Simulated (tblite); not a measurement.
CH₈NSi₃ (charge −1): geometry relaxation

CH₈NSi₃, charge −1, SMILES [SiH3]N1[SiH-]C[SiH2]1, computed with IPEA1-xTB, R-SCC (tblite 0.8.0).

The geometry comes from this level: GFN2-xTB.

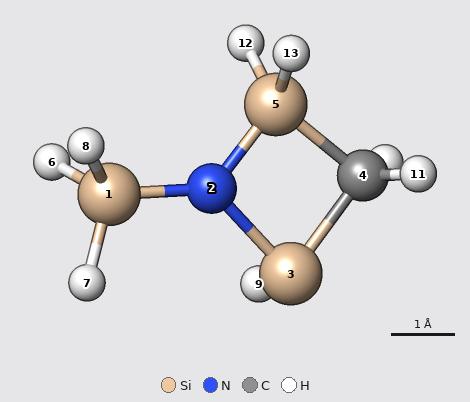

**Figure 1.** The input geometry (ball-and-stick view, seen at a tilt; atoms are numbered from 1 in the order of the input). Bond lengths as drawn: C–H 1.09 Å, C–Si 1.88 to 1.96 Å, H–Si 1.47 to 1.52 Å and N–Si 1.68 to 1.94 Å.

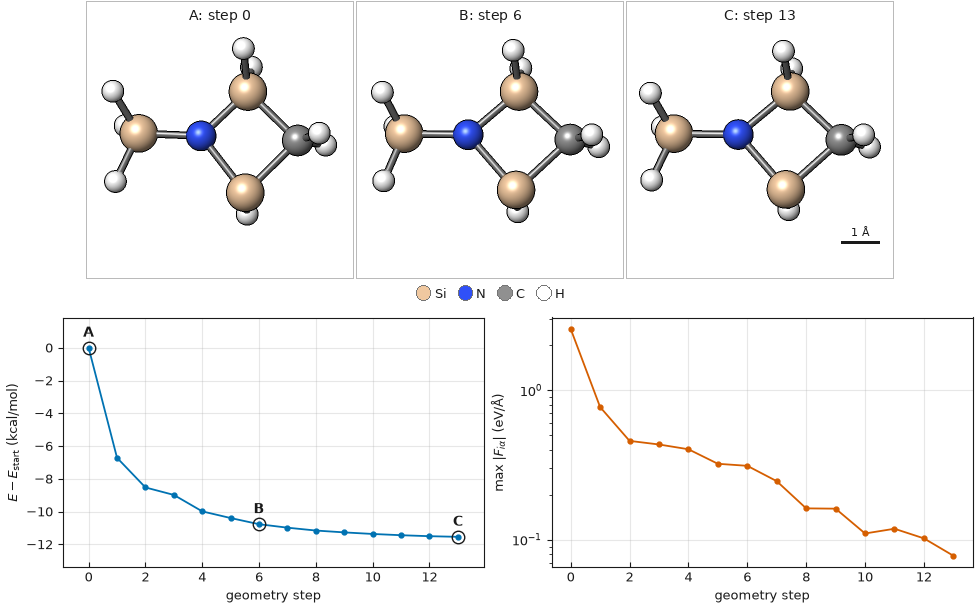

**Figure 2.** Frames of the relaxation (ball-and-stick view, seen at a tilt) above the curves, on which the letters mark them (steps are counted from 0).

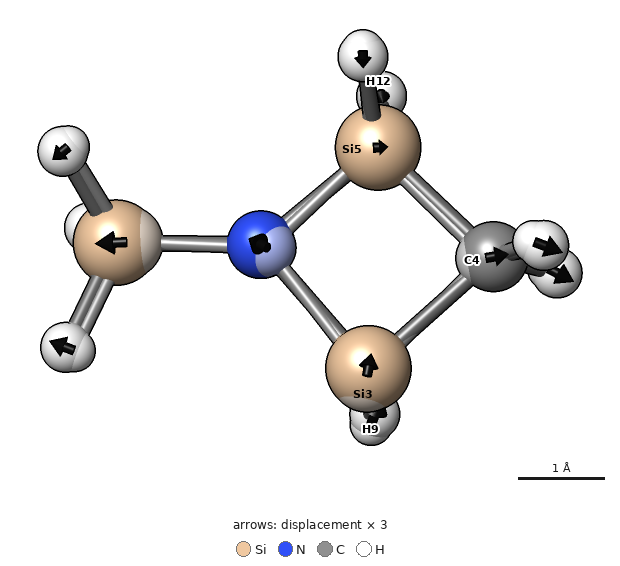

**Figure 3.** Start (faint) and end (solid) with the displacements as black arrows, magnified 3 times (ball-and-stick view, seen at a tilt). The two geometries are laid on each other by the best rigid fit. H9 moves most after the best rigid fit: 0.14 Å. Largest moves by element: H 0.14 Å, Si 0.13 Å, N 0.11 Å, C 0.09 Å. Distances before and after: Si3–H9 1.516 → 1.429 Å, N2–Si5 1.710 → 1.784 Å, Si1–H6 1.490 → 1.429 Å, Si1–H7 1.473 → 1.425 Å. Among the angles that change: Si3–N2–Si5 96.6° → 89.4°, Si1–N2–Si5 131.4° → 137.9°, N2–Si3–C4 82.1° → 88.2°. The energy falls by 11.5 kcal/mol in 13 geometry steps. Largest force component: 2.6 eV/Å at the start, 0.078 eV/Å at the end. (Atoms are counted from 1 in the order of the input.)

The input and output of the run follow.

## The input (job.py)
```python
import json
import numpy as np
from ase.io import read
from tblite.ase import TBLite
from ase.units import Debye
from ase.optimize import LBFGS

mol = read("geom.xyz")
start = mol.get_positions()

mol.calc = TBLite(method="IPEA1-xTB", charge=-1, verbosity=0)
opt = LBFGS(mol, trajectory="opt.traj", logfile="-")
done = opt.run(fmax=0.1, steps=400)
print("converged:", done, "after", opt.nsteps, "steps")
print(f"E: {mol.get_potential_energy():.6f} eV")
print(f"Dipole: {np.linalg.norm(mol.get_dipole_moment()) / Debye:.4f} D")
for a, q in zip(mol, mol.get_charges()):
    print(f"{a.symbol}{a.index + 1} {q:+.4f}")
print("Final positions (angstrom):")
for a in mol:
    print(f"{a.symbol:<2} {a.x:12.6f} {a.y:12.6f} {a.z:12.6f}")
print(f"largest displacement {np.linalg.norm(mol.positions - start, axis=1).max():.4f} angstrom")
json.dump(dict(energy=mol.get_potential_energy(), forces=mol.get_forces().tolist(), dipole=mol.get_dipole_moment().tolist(), charges=mol.get_charges().tolist(),
               symbols=mol.get_chemical_symbols(), start=start.tolist(), final=mol.positions.tolist(), success=bool(done)), open("results.json", "w"))
```

## File geom.xyz
```
13

Si    -1.266310     0.968000     1.476540
N     -0.461140     0.040280     0.331640
Si    -1.033250    -0.642320    -1.390410
C      0.868070    -1.116810    -1.529070
Si     1.189740    -0.372640     0.168340
H     -0.881260     2.406890     1.520020
H     -2.710700     0.918410     1.191770
H     -1.043190     0.492440     2.866030
H     -0.998700     0.676550    -2.137030
H      1.451150    -0.655530    -2.332650
H      1.060690    -2.192180    -1.588710
H      2.141760     0.772390     0.198070
H      1.683140    -1.295490     1.225450
```

Command:
```bash
python job.py
```

## Output
```
Step     Time          Energy          fmax
LBFGS:    0 19:59:36     -454.890490        2.953742
LBFGS:    1 19:59:36     -455.181759        1.085622
LBFGS:    2 19:59:36     -455.260242        0.587817
LBFGS:    3 19:59:36     -455.280018        0.496924
LBFGS:    4 19:59:36     -455.323558        0.416750
LBFGS:    5 19:59:36     -455.341208        0.338190
LBFGS:    6 19:59:36     -455.357533        0.315157
LBFGS:    7 19:59:36     -455.366725        0.271333
LBFGS:    8 19:59:36     -455.374277        0.201676
LBFGS:    9 19:59:36     -455.379195        0.194713
LBFGS:   10 19:59:36     -455.383341        0.142502
LBFGS:   11 19:59:36     -455.386674        0.146435
LBFGS:   12 19:59:36     -455.389255        0.124556
LBFGS:   13 19:59:36     -455.390937        0.090323
converged: True after 13 steps
E: -455.390937 eV
Dipole: 5.3860 D
Si1 +0.0700
N2 -0.2794
Si3 -0.2267
C4 -0.1198
Si5 +0.1243
H6 -0.0813
H7 -0.0838
H8 -0.0833
H9 -0.1395
H10 +0.0024
H11 -0.0234
H12 -0.0783
H13 -0.0812
Final positions (angstrom):
Si    -1.339077     1.034101     1.558341
N     -0.453531     0.136949     0.390223
Si    -0.949110    -0.635574    -1.350028
C      0.934005    -1.156083    -1.585055
Si     1.227803    -0.397018     0.127092
H     -0.963473     2.412382     1.558009
H     -2.736312     0.962899     1.285341
H     -1.114531     0.530396     2.875540
H     -0.903622     0.595132    -2.075140
H      1.465313    -0.704358    -2.435416
H      1.094388    -2.233337    -1.699440
H      2.101870     0.731837     0.175039
H      1.636278    -1.277337     1.175482
largest displacement 0.1396 angstrom
```

## Trajectory as extended XYZ (Å, eV, eV/Å), 14 frames, from step=0 to step=13
```
13
Properties=species:S:1:pos:R:3:forces:R:3 step=0 energy=-454.89049
Si   -1.2663    0.9680    1.4765   -1.4547   1.5827   2.0257
N    -0.4611    0.0403    0.3316   -1.0904   0.3286   0.1982
Si   -1.0333   -0.6423   -1.3904    0.4084   1.2551  -0.8539
C     0.8681   -1.1168   -1.5291    0.2778  -0.2829  -0.3014
Si    1.1897   -0.3726    0.1683    2.5805  -0.2455   0.7013
H    -0.8813    2.4069    1.5200   -0.3040  -1.1532  -0.1244
H    -2.7107    0.9184    1.1918    0.9296   0.0688   0.2712
H    -1.0432    0.4924    2.8660   -0.1878   0.3112  -1.0655
H    -0.9987    0.6765   -2.1370    0.0492  -1.4013   0.7781
H     1.4511   -0.6555   -2.3327    0.0131  -0.1645  -0.4495
H     1.0607   -2.1922   -1.5887    0.0618  -0.1556  -0.3690
H     2.1418    0.7724    0.1981   -0.8510  -0.9459   0.0177
H     1.6831   -1.2955    1.2254   -0.4324   0.8024  -0.8284
13
Properties=species:S:1:pos:R:3:forces:R:3 step=1 energy=-455.18176
Si   -1.2871    0.9906    1.5055   -0.5966   0.5443   0.7255
N    -0.4767    0.0450    0.3345   -0.2610   0.4612   0.5167
Si   -1.0274   -0.6244   -1.4026    0.4384   0.6104  -0.3097
C     0.8720   -1.1208   -1.5334    0.2800   0.0305   0.0513
Si    1.2266   -0.3761    0.1784    0.4559  -0.1530  -0.0430
H    -0.8856    2.3904    1.5182   -0.1873  -0.5413  -0.0472
H    -2.6974    0.9194    1.1956    0.3710   0.0978   0.2300
H    -1.0459    0.4969    2.8508   -0.1321   0.1659  -0.4788
H    -0.9980    0.6565   -2.1259    0.1100  -0.7731   0.4315
H     1.4513   -0.6579   -2.3391    0.0337  -0.1673  -0.4237
H     1.0616   -2.1944   -1.5940    0.0480  -0.2241  -0.3636
H     2.1296    0.7589    0.1983   -0.3851  -0.4319   0.0459
H     1.6770   -1.2840    1.2136   -0.1749   0.3806  -0.3352
13
Properties=species:S:1:pos:R:3:forces:R:3 step=2 energy=-455.26024
Si   -1.3028    1.0053    1.5249   -0.1180   0.0011   0.0360
N    -0.4843    0.0559    0.3465    0.1207   0.3961   0.4172
Si   -1.0168   -0.6087   -1.4109    0.3570  -0.1240   0.2440
C     0.8788   -1.1206   -1.5327    0.3318  -0.0785  -0.0740
Si    1.2407   -0.3800    0.1784   -0.4589  -0.0678  -0.3032
H    -0.8903    2.3764    1.5170   -0.0722  -0.0048  -0.0003
H    -2.6876    0.9217    1.2013   -0.1247   0.0951   0.1556
H    -1.0492    0.5011    2.8384   -0.0731   0.0164   0.0345
H    -0.9954    0.6369   -2.1150    0.1658  -0.0411   0.0451
H     1.4521   -0.6619   -2.3494    0.0045  -0.1830  -0.2798
H     1.0628   -2.1997   -1.6028   -0.0078  -0.0106  -0.2964
H     2.1196    0.7477    0.1994   -0.0927  -0.0773   0.0397
H     1.6724   -1.2742    1.2048   -0.0325   0.0783  -0.0183
13
Properties=species:S:1:pos:R:3:forces:R:3 step=3 energy=-455.28002
Si   -1.3081    1.0086    1.5299   -0.0510  -0.0342  -0.0175
N    -0.4842    0.0642    0.3551    0.1888   0.2806   0.2395
Si   -1.0093   -0.6076   -1.4087    0.3028  -0.2235   0.3245
C     0.8854   -1.1221   -1.5340    0.2372  -0.0561  -0.1178
Si    1.2374   -0.3818    0.1741   -0.4341  -0.0269  -0.2185
H    -0.8924    2.3735    1.5167   -0.0510   0.1224   0.0154
H    -2.6876    0.9236    1.2048   -0.2432   0.0878   0.1301
H    -1.0509    0.5022    2.8364   -0.0641  -0.0162   0.1569
H    -0.9923    0.6324   -2.1121    0.1743   0.0691  -0.0078
H     1.4523   -0.6656   -2.3557    0.0303  -0.1518  -0.2608
H     1.0628   -2.2007   -1.6091    0.0072  -0.0516  -0.2660
H     2.1160    0.7441    0.2002   -0.0666  -0.0407   0.0234
H     1.6708   -1.2709    1.2026   -0.0306   0.0411  -0.0015
13
Properties=species:S:1:pos:R:3:forces:R:3 step=4 energy=-455.32356
Si   -1.3230    1.0171    1.5430    0.0335  -0.0329  -0.0424
N    -0.4787    0.0907    0.3800    0.1951  -0.0107  -0.2036
Si   -0.9824   -0.6113   -1.3937    0.0839  -0.1922   0.3070
C     0.9069   -1.1272   -1.5419   -0.0006  -0.0902  -0.2576
Si    1.2201   -0.3866    0.1595   -0.0418   0.0588   0.0954
H    -0.8989    2.3707    1.5166   -0.0313   0.3458   0.0596
H    -2.6955    0.9308    1.2171   -0.4034   0.0649   0.0822
H    -1.0573    0.5042    2.8369   -0.0625  -0.0584   0.3610
H    -0.9795    0.6236   -2.1052    0.1736   0.0885  -0.0003
H     1.4542   -0.6786   -2.3790    0.0950  -0.0479  -0.1922
H     1.0636   -2.2058   -1.6323    0.0535  -0.1109  -0.1589
H     2.1047    0.7337    0.2026   -0.0371   0.0073  -0.0327
H     1.6657   -1.2614    1.1964   -0.0580  -0.0219  -0.0176
13
Properties=species:S:1:pos:R:3:forces:R:3 step=5 energy=-455.34121
Si   -1.3303    1.0211    1.5491    0.0268  -0.0013  -0.0145
N    -0.4731    0.1041    0.3895    0.0825  -0.0702  -0.2868
Si   -0.9675   -0.6157   -1.3816   -0.0335  -0.0811   0.1851
C     0.9179   -1.1315   -1.5502   -0.0831  -0.0640  -0.2235
Si    1.2114   -0.3882    0.1539    0.1838   0.0291   0.1143
H    -0.9029    2.3748    1.5176   -0.0583   0.3211   0.0810
H    -2.7058    0.9356    1.2248   -0.3224   0.0559   0.0853
H    -1.0616    0.5044    2.8429   -0.0818  -0.0313   0.3217
H    -0.9701    0.6198   -2.1014    0.1608  -0.0005   0.0526
H     1.4567   -0.6860   -2.3941    0.1089  -0.0035  -0.1439
H     1.0650   -2.2101   -1.6466    0.0796  -0.1368  -0.1069
H     2.0983    0.7284    0.2032   -0.0011   0.0492  -0.0576
H     1.6621   -1.2568    1.1929   -0.0621  -0.0667  -0.0067
13
Properties=species:S:1:pos:R:3:forces:R:3 step=6 energy=-455.35753
Si   -1.3377    1.0253    1.5555    0.0092   0.0338   0.0171
N    -0.4667    0.1175    0.3948   -0.0649  -0.0554  -0.2315
Si   -0.9528   -0.6206   -1.3664   -0.1342   0.0236   0.0223
C     0.9280   -1.1372   -1.5627   -0.1008  -0.0486  -0.1259
Si    1.2063   -0.3898    0.1492    0.3125  -0.0406   0.0061
H    -0.9085    2.3845    1.5203   -0.1135   0.1779   0.1013
H    -2.7217    0.9417    1.2348   -0.1170   0.0488   0.1077
H    -1.0680    0.5044    2.8545   -0.1137   0.0356   0.1608
H    -0.9571    0.6146   -2.0956    0.1358  -0.0885   0.0971
H     1.4614   -0.6937   -2.4125    0.0815   0.0173  -0.0556
H     1.0680   -2.2172   -1.6638    0.0916  -0.0884  -0.0518
H     2.0918    0.7240    0.2027    0.0622   0.1092  -0.0754
H     1.6571   -1.2535    1.1892   -0.0485  -0.1246   0.0275
13
Properties=species:S:1:pos:R:3:forces:R:3 step=7 energy=-455.36672
Si   -1.3412    1.0279    1.5588    0.0021   0.0422   0.0220
N    -0.4642    0.1239    0.3936   -0.0921  -0.0188  -0.1193
Si   -0.9475   -0.6231   -1.3576   -0.1417   0.0377  -0.0554
C     0.9318   -1.1414   -1.5717   -0.0676  -0.0302  -0.0401
Si    1.2087   -0.3915    0.1462    0.2466  -0.0675  -0.0908
H    -0.9139    2.3932    1.5237   -0.1487   0.0441   0.1072
H    -2.7326    0.9460    1.2424    0.0424   0.0447   0.1234
H    -1.0737    0.5051    2.8639   -0.1286   0.0856   0.0169
H    -0.9475    0.6103   -2.0907    0.1120  -0.0975   0.0897
H     1.4654   -0.6977   -2.4235    0.0326   0.0083   0.0127
H     1.0713   -2.2224   -1.6741    0.0840  -0.0314  -0.0272
H     2.0897    0.7241    0.2009    0.0934   0.1230  -0.0778
H     1.6536   -1.2544    1.1880   -0.0345  -0.1401   0.0385
13
Properties=species:S:1:pos:R:3:forces:R:3 step=8 energy=-455.37428
Si   -1.3432    1.0303    1.5610    0.0124   0.0240  -0.0018
N    -0.4638    0.1278    0.3894   -0.0450   0.0188   0.0155
Si   -0.9469   -0.6249   -1.3516   -0.0939   0.0029  -0.0834
C     0.9328   -1.1452   -1.5797   -0.0170  -0.0187   0.0363
Si    1.2154   -0.3940    0.1423    0.0956  -0.0510  -0.1283
H    -0.9211    2.4015    1.5289   -0.1622  -0.0619   0.1027
H    -2.7405    0.9502    1.2508    0.1521   0.0379   0.1242
H    -1.0808    0.5074    2.8721   -0.1255   0.1158  -0.0960
H    -0.9376    0.6057   -2.0854    0.0845  -0.0578   0.0474
H     1.4692   -0.7004   -2.4313   -0.0250  -0.0063   0.0612
H     1.0758   -2.2271   -1.6823    0.0633   0.0244  -0.0138
H     2.0904    0.7271    0.1978    0.0887   0.0840  -0.0743
H     1.6502   -1.2585    1.1881   -0.0281  -0.1121   0.0103
13
Properties=species:S:1:pos:R:3:forces:R:3 step=9 energy=-455.37919
Si   -1.3436    1.0319    1.5619    0.0338  -0.0050  -0.0351
N    -0.4640    0.1297    0.3859    0.0268   0.0308   0.0908
Si   -0.9489   -0.6262   -1.3495   -0.0302  -0.0383  -0.0681
C     0.9324   -1.1479   -1.5841    0.0138  -0.0104   0.0724
Si    1.2219   -0.3962    0.1380   -0.0265  -0.0091  -0.0876
H    -0.9287    2.4061    1.5342   -0.1467  -0.0860   0.0905
H    -2.7429    0.9535    1.2582    0.1614   0.0276   0.1038
H    -1.0877    0.5110    2.8759   -0.1044   0.1104  -0.1217
H    -0.9298    0.6021   -2.0815    0.0630  -0.0076   0.0014
H     1.4712   -0.7019   -2.4345   -0.0610  -0.0093   0.0721
H     1.0799   -2.2296   -1.6872    0.0429   0.0408  -0.0077
H     2.0929    0.7309    0.1942    0.0574   0.0169  -0.0702
H     1.6476   -1.2635    1.1884   -0.0302  -0.0609  -0.0406
13
Properties=species:S:1:pos:R:3:forces:R:3 step=10 energy=-455.38334
Si   -1.3432    1.0332    1.5619    0.0545  -0.0299  -0.0613
N    -0.4636    0.1315    0.3845    0.0926   0.0193   0.1066
Si   -0.9513   -0.6282   -1.3490    0.0316  -0.0597  -0.0373
C     0.9321   -1.1503   -1.5864    0.0231  -0.0072   0.0797
Si    1.2271   -0.3980    0.1334   -0.1037   0.0379  -0.0077
H    -0.9379    2.4086    1.5405   -0.1101  -0.0513   0.0722
H    -2.7419    0.9567    1.2663    0.1023   0.0117   0.0643
H    -1.0954    0.5161    2.8769   -0.0694   0.0784  -0.0837
H    -0.9222    0.5992   -2.0783    0.0435   0.0302  -0.0346
H     1.4716   -0.7032   -2.4358   -0.0778   0.0022   0.0594
H     1.0842   -2.2310   -1.6914    0.0253   0.0300   0.0010
H     2.0960    0.7341    0.1898    0.0200  -0.0541  -0.0666
H     1.6447   -1.2688    1.1876   -0.0320  -0.0076  -0.0920
13
Properties=species:S:1:pos:R:3:forces:R:3 step=11 energy=-455.38667
Si   -1.3421    1.0339    1.5611    0.0567  -0.0341  -0.0612
N    -0.4614    0.1336    0.3854    0.1184  -0.0040   0.0714
Si   -0.9524   -0.6308   -1.3492    0.0700  -0.0475  -0.0132
C     0.9324   -1.1525   -1.5869    0.0137  -0.0072   0.0624
Si    1.2296   -0.3987    0.1295   -0.1167   0.0646   0.0605
H    -0.9476    2.4096    1.5471   -0.0657   0.0123   0.0512
H    -2.7393    0.9596    1.2743    0.0163  -0.0073   0.0165
H    -1.1031    0.5217    2.8761   -0.0302   0.0341  -0.0126
H    -0.9149    0.5971   -2.0762    0.0276   0.0379  -0.0473
H     1.4705   -0.7042   -2.4360   -0.0758   0.0230   0.0369
H     1.0882   -2.2318   -1.6950    0.0149   0.0029   0.0143
H     2.0986    0.7355    0.1848   -0.0025  -0.0976  -0.0629
H     1.6416   -1.2730    1.1849   -0.0267   0.0230  -0.1161
13
Properties=species:S:1:pos:R:3:forces:R:3 step=12 energy=-455.38925
Si   -1.3405    1.0341    1.5596    0.0316  -0.0145  -0.0300
N    -0.4576    0.1356    0.3878    0.0898  -0.0183   0.0206
Si   -0.9514   -0.6336   -1.3497    0.0761  -0.0135  -0.0046
C     0.9332   -1.1545   -1.5862   -0.0013  -0.0103   0.0334
Si    1.2295   -0.3982    0.1274   -0.0749   0.0578   0.0810
H    -0.9567    2.4106    1.5533   -0.0274   0.0652   0.0305
H    -2.7370    0.9619    1.2812   -0.0493  -0.0254  -0.0265
H    -1.1100    0.5270    2.8753    0.0031  -0.0047   0.0493
H    -0.9084    0.5958   -2.0751    0.0162   0.0214  -0.0403
H     1.4681   -0.7047   -2.4357   -0.0618   0.0428   0.0171
H     1.0918   -2.2325   -1.6979    0.0116  -0.0218   0.0295
H     2.1006    0.7345    0.1796   -0.0012  -0.1011  -0.0578
H     1.6385   -1.2759    1.1804   -0.0123   0.0225  -0.1021
13
Properties=species:S:1:pos:R:3:forces:R:3 step=13 energy=-455.39094
Si   -1.3391    1.0341    1.5583   -0.0079   0.0149   0.0152
N    -0.4535    0.1369    0.3902    0.0223  -0.0089  -0.0077
Si   -0.9491   -0.6356   -1.3500    0.0535   0.0167  -0.0070
C     0.9340   -1.1561   -1.5851   -0.0088  -0.0132   0.0087
Si    1.2278   -0.3970    0.1271   -0.0135   0.0241   0.0490
H    -0.9635    2.4124    1.5580   -0.0076   0.0781   0.0151
H    -2.7363    0.9629    1.2853   -0.0640  -0.0370  -0.0509
H    -1.1145    0.5304    2.8755    0.0209  -0.0224   0.0689
H    -0.9036    0.5951   -2.0751    0.0110   0.0006  -0.0269
H     1.4653   -0.7044   -2.4354   -0.0450   0.0506   0.0080
H     1.0944   -2.2333   -1.6994    0.0129  -0.0302   0.0397
H     2.1019    0.7318    0.1750    0.0196  -0.0717  -0.0513
H     1.6363   -1.2773    1.1755    0.0066  -0.0018  -0.0608
```

## Summary

```csv
quantity,value
outcome,converged
total energy,−16.735308 hartree
largest force,0.090 eV/Å
hardware,"1 thread of Arm Neoverse V2, 24 GiB of memory available, shared host"
wall time,0.54 s
peak memory,0.11 GiB
```

## Remarks

Settings chosen away from the usual ones: fmax. These settings are looser than, or depart from, a standard set-up, so the numbers are not reference values for this system.
